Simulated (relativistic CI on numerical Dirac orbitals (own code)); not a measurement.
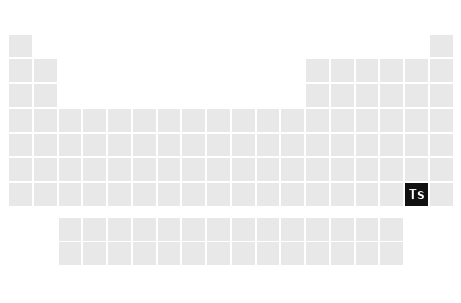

Figure 1. The place of tennessine in the periodic table.

## Relativistic CI calculation, with input and output: Ts

System: Ts.
Method: Dirac-Coulomb-Breit CI, KLI orbitals optimised for each configuration, model QED (radiative potential, 1s self-energy scaled to tabulated hydrogen-like ionisation energies), numerical settings as typed (relativistic CI on numerical Dirac orbitals, in-house).

### The input
```
atom Ts  Z=117  charge=0  electrons=117
nucleus A=294  rms_radius_fm=6.1289
hamiltonian dirac-coulomb  breit=on  qed=on  c_scale=1
orbitals kli  potential=per-configuration
slater_scale 1
correlation none
mixing on
grid step=0.0125 r_max=393.8
scf mixing=0.4 start=green max_iterations=1 tolerance=2e-08 node_fill=0.05
configurations
  [Rn] 5f14 6d10 7s2 7p5
  [Rn] 5f14 6d10 7s2 7p4 7d
  [Rn] 5f14 6d10 7s2 7p4 8s
  [Rn] 5f14 6d10 7s2 7p4 8p
  [Rn] 5f14 6d10 7s2 7p4 8d
end
```

Launched within a batch (the task file carries these settings):
```bash
python <driver script> task.json out
```

The program writes its results to a structured record and prints no log; tables and figures of this report are taken from that record.

### What the run reported

- outcome: not converged
- hardware: 1 CPU thread, shared host

### Diagnosis

This input holds a deliberate fault: iterations. The run did not meet its convergence test, so its last values are not results. To bear in mind: SCF of 1s2 2s2 2p6 3s2 3p6 3d10 4s2 4p6 4d10 4f14 5s2 5p6 5d10 5f14 6s2 6p6 6d10 7s2 7p5 did not converge.
